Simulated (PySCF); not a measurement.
Input file:

```
{"job": {"kind": "nmr", "xc": "PBE0", "basis": "pcSseg-1"}, "charge": 0, "multiplicity": 1}
C     -0.656072     3.138743    -1.126021
C     -0.502633     2.089839    -0.556859
P     -0.279191     0.656158     0.445577
C     -1.494697    -0.436685    -0.406374
C     -1.974985    -1.654383     0.331306
C     -2.896058    -0.497248     0.129865
P      1.498129    -0.066964    -0.625212
C      1.825375    -1.533153     0.464915
C      2.701457     1.116406     0.141069
H     -0.790701     4.027808    -1.670434
H     -1.364318    -0.517030    -1.481310
H     -1.594749    -1.828928     1.328374
H     -2.145852    -2.560083    -0.231848
H     -3.706877    -0.596220    -0.576359
H     -3.140605     0.112110     0.987928
H      1.084719    -2.303531     0.257899
H      1.786369    -1.264115     1.519342
H      2.811244    -1.930390     0.229493
H      3.710696     0.831160    -0.151673
H      2.496329     2.116324    -0.237443
H      2.623499     1.117126     1.227293
```

Command:

```sh
OMP_NUM_THREADS=1 python probes_run.py task.json out
```

Geometry: GFN2-xTB.

These are results of PBE0/pcSseg-1, SCF density, gas phase, non-relativistic in PySCF, not measurements.

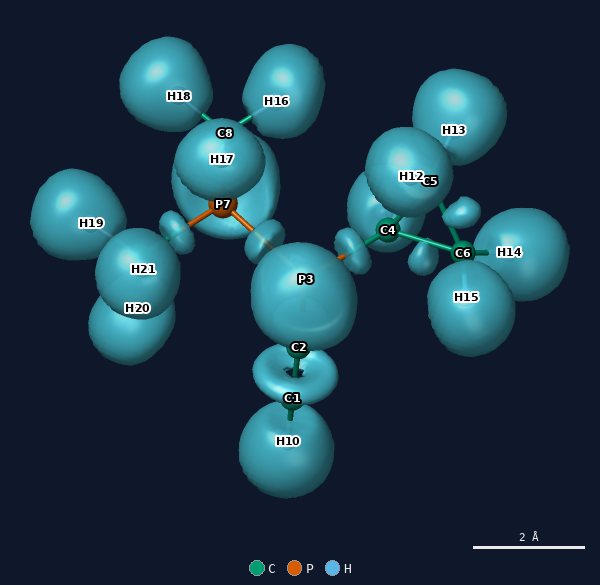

C$_{7}$H$_{12}$P$_{2}$ (SMILES C#CP(C1CC1)P(C)C). Isosurface of the ELF at 0.85 (cyan), seen at a tilt. Core shells and regions of very low density are left out.

Question: Describe the localisation domains.

Answer: At this value the surface marks out four regions between bonded C–C atoms (shared pairs), four regions between bonded C–P atoms (shared pairs), one region between bonded P–P atoms (shared pairs), twelve regions around hydrogen nuclei and two lobes on P, pointing away from the bonds (lone pairs). Along the contacts the grid gives the following. C–C (1.20 Å): the ELF peaks at about 0.85 between the atoms; a short, multiple covalent bond. C–P (1.76 Å): the ELF peaks at about 0.95 between the atoms; localised, covalent bonding.

Timing: the PBE0/pcSseg-1 NMR shielding run behind this (21 atoms in its input) took 2.8 min (wall time) on one thread (processor not recorded).
